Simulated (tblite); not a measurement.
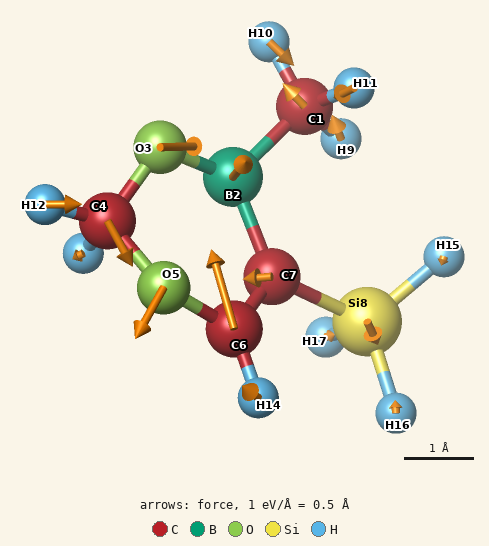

Starting geometry of C₄H₉BO₂Si with the computed forces as orange arrows. Style: ball-and-stick. Shown at a tilt.

Method: GFN2-xTB geometry optimisation, gas phase (tblite). 

> What follows when this structure is relaxed?

It isn't relaxed: the largest force vector, on the B atom, is 2.62 eV/Å. The final displacements follow the starting forces only in part (cosine between the two patterns 0.34). After 117 geometry steps the energy has fallen by 1.061 eV. The atom that moves furthest after the best rigid fit is an H atom (0.54 Å). Largest moves by element: H 0.54 Å, O 0.28 Å, Si 0.15 Å, C 0.15 Å, B 0.11 Å. Near-neighbour distances that change, for instance: B–O 1.472 → 1.355 Å, C–H 1.124 → 1.088 Å, C–O 1.437 → 1.402 Å, C–O 1.395 → 1.364 Å. Among the angles between lasting bonds that change: O–C–H 123.3° → 109.7°, B–O–C 109.4° → 119.5°, O–C–C 115.1° → 124.9°. Among other motions, torsion angles change about C–O by about 30°, C–O by about 25°.

The GFN2-xTB geometry optimisation behind this (17 atoms in its input) took 1.3 s of wall time on one thread of Arm Neoverse N1, with a peak memory of 0.18 GiB. The host was shared with other jobs.
